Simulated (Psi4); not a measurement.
# C8H6BF3Se (SMILES CC#CB1C=CC=C(C(F)(F)F)[Se]1): an attempt with Psi4

Wanted: a single-point energy of C8H6BF3Se.

The results are computed with Psi4 1.11.

## (1) The molecule

C8H6BF3Se: 19 atoms, total charge 0, spin state singlet. As SMILES, `CC#CB1C=CC=C(C(F)(F)F)[Se]1`. The shape comes from GFN2-xTB, which is rough for such elements, and wasn't checked as a minimum.

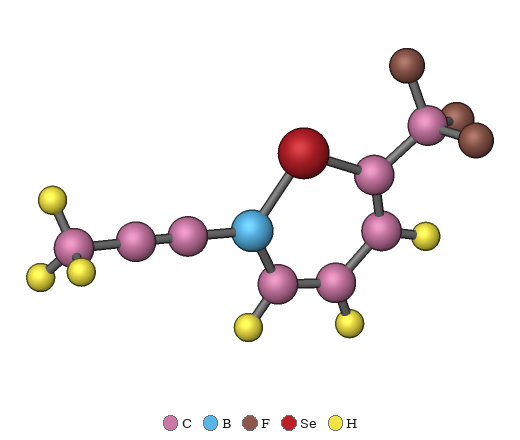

The structure, seen from a chosen angle (carbon pink, boron blue, fluorine brown, selenium red, hydrogen yellow).

## (2) The run

Contents of c8h6bf3se.py:

```python
import psi4

psi4.set_memory(3300000000)
psi4.set_num_threads(1)
psi4.core.set_output_file('c8h6bf3se.out', False)

molecule = psi4.geometry("""
0 1
C     -4.691370     0.539980     0.007390
C     -3.265670     0.318170    -0.005360
C     -2.071410     0.132400    -0.011400
B     -0.592080    -0.120970    -0.016380
C     -0.009070    -1.527790    -0.007130
C      1.316260    -1.833670    -0.003080
C      2.371230    -0.884390    -0.009600
C      2.215590     0.463920    -0.031270
C      3.433200     1.334320     0.000980
F      4.453100     0.840000    -0.718430
F      3.908390     1.497310     1.251970
F      3.194080     2.567540    -0.470330
Se     0.600050     1.392940    -0.033100
H     -4.930800     1.477850    -0.493630
H     -5.044170     0.591640     1.037610
H     -5.204180    -0.277700    -0.499210
H     -0.692390    -2.369090    -0.000920
H      1.626540    -2.871230     0.006930
H      3.382720    -1.271230    -0.005040
""")

psi4.set_options(dict(basis='def2-TZVP', reference='rhf', scf_type='df', freeze_core='true', mp2_type='df', maxiter=4))

E, wfn = psi4.energy("mp2", molecule=molecule, return_wfn=True)
print('E =', round(E, 9))
```

Run with:

```bash
python c8h6bf3se.py
```

c8h6bf3se.out:

```text
=> Loading Basis Set <=

    Name: DEF2-TZVP
    Role: ORBITAL
    Keyword: BASIS

         ---------------------------------------------------------
                                   SCF
                              RHF Reference
                        1 Threads,   3147 MiB Core
         ---------------------------------------------------------

  ==> Geometry <==

    Molecular point group: c1
    Full point group: C1

    Geometry (in Angstrom), charge = 0, multiplicity = 1:

       Center              X                  Y                   Z               Mass
    ------------   -----------------  -----------------  -----------------  -----------------
         C           -5.657936728746    -0.183832804877     0.016560063501    12.000000000000
         C           -4.232236728746    -0.405642804877     0.003810063501    12.000000000000
         C           -3.037976728746    -0.591412804877    -0.002229936499    12.000000000000
         B           -1.558646728746    -0.844782804877    -0.007209936499    11.009305360000
         C           -0.975636728746    -2.251602804877     0.002040063501    12.000000000000
         C            0.349693271254    -2.557482804877     0.006090063501    12.000000000000
         C            1.404663271254    -1.608202804877    -0.000429936499    12.000000000000
         C            1.249023271254    -0.259892804877    -0.022099936499    12.000000000000
         C            2.466633271254     0.610507195123     0.010150063501    12.000000000000
         F            3.486533271254     0.116187195123    -0.709259936499    18.998403162730
         F            2.941823271254     0.773497195123     1.261140063501    18.998403162730
         F            2.227513271254     1.843727195123    -0.461159936499    18.998403162730
         SE          -0.366516728746     0.669127195123    -0.023929936499    79.916521800000
         H           -5.897366728746     0.754037195123    -0.484459936499     1.007825032230
         H           -6.010736728746    -0.132172804877     1.046780063501     1.007825032230
         H           -6.170746728746    -1.001512804877    -0.490039936499     1.007825032230
         H           -1.658956728746    -3.092902804877     0.008250063501     1.007825032230
         H            0.659973271254    -3.595042804877     0.016100063501     1.007825032230
         H            2.416153271254    -1.995042804877     0.004130063501     1.007825032230

  Running in c1 symmetry.

  Rotational constants: A =      0.04846  B =      0.01082  C =      0.00929 [cm^-1]
  Rotational constants: A =   1452.78859  B =    324.46894  C =    278.51662 [MHz]
  Nuclear repulsion = 1080.477693257211286

  Charge       = 0
  Multiplicity = 1
  Electrons    = 120
  Nalpha       = 60
  Nbeta        = 60

  ==> Algorithm <==

  SCF Algorithm Type is DF.
  DIIS enabled.
  MOM disabled.
  Fractional occupation disabled.
  Guess Type is SAD.
  Energy threshold   = 1.00e-08
  Density threshold  = 1.00e-08
  Integral threshold = 1.00e-12

  ==> Primary Basis <==

  Basis Set: DEF2-TZVP
    Blend: DEF2-TZVP
    Number of shells: 172
    Number of basis functions: 456
    Number of Cartesian functions: 523
    Spherical Harmonics?: true
    Max angular momentum: 3

   => Loading Basis Set <=

    Name: (DEF2-TZVP AUX)
    Role: JKFIT
    Keyword: DF_BASIS_SCF

  ==> Integral Setup <==

  DFHelper Memory: AOs need 1.597 GiB; user supplied 2.305 GiB.
  SCF_SUBTYPE=INCORE selected. In-core MEM_DF algorithm will be used.
  Using in-core AOs.

  ==> MemDFJK: Density-Fitted J/K Matrices <==

    J tasked:                   Yes
    K tasked:                   Yes
    wK tasked:                   No
    Memory [MiB]:              2360
    Algorithm:                 Core
    Schwarz Cutoff:           1E-12
    Mask sparsity (%):      22.7166
    Fitting Condition:        1E-10

   => Auxiliary Basis Set <=

  Basis Set: (DEF2-TZVP AUX)
    Blend: DEF2-UNIVERSAL-JKFIT
    Number of shells: 396
    Number of basis functions: 1280
    Number of Cartesian functions: 1571
    Spherical Harmonics?: true
    Max angular momentum: 5

  Minimum eigenvalue in the overlap matrix is 8.9347934007E-06.
  Reciprocal condition number of the overlap matrix is 9.5500705540E-07.
    Using symmetric orthogonalization.

  ==> Pre-Iterations <==

  SCF Guess: Superposition of Atomic Densities via on-the-fly atomic UHF (no occupation information).

   -------------------------
    Irrep   Nso     Nmo
   -------------------------
     A        456     456
   -------------------------
    Total     456     456
   -------------------------

  ==> Iterations <==

                           Total Energy        Delta E     RMS |[F,P]|

   @DF-RHF iter SAD: -3025.58205931582506   -3.02558e+03   0.00000e+00
   @DF-RHF iter   1: -3028.75299546055339   -3.17094e+00   4.13819e-03 DIIS/ADIIS
   @DF-RHF iter   2: -3029.27111304960772   -5.18118e-01   2.54121e-03 DIIS/ADIIS
   @DF-RHF iter   3: -3029.50475301428196   -2.33640e-01   2.32478e-04 DIIS/ADIIS
   @DF-RHF iter   4: -3029.51135480126777   -6.60179e-03   1.35711e-04 DIIS/ADIIS

PsiException: Could not converge SCF iterations in 4 iterations.

  Failed to converge.
```

Standard output:

```text
Traceback (most recent call last):
  File "c8h6bf3se.py", line 32, in <module>
    E, wfn = psi4.energy("mp2", molecule=molecule, return_wfn=True)
psi4.driver.p4util.exceptions.SCFConvergenceError: Could not converge SCF iterations in 4 iterations.
```

It took 28 s on 1 thread of Intel Xeon Platinum 8259CL at 2.50GHz (Skylake/Cascade Lake), shared host; peak memory 2.1 GiB.

## (3) Reading the log

The run stopped without converging.

The telling line is `psi4.driver.p4util.exceptions.SCFConvergenceError: Could not converge SCF iterations in 4 iterations.`. The cause is that the iteration cap is too low for convergence. To mend it: SCF iteration cap at its default in place of 4.
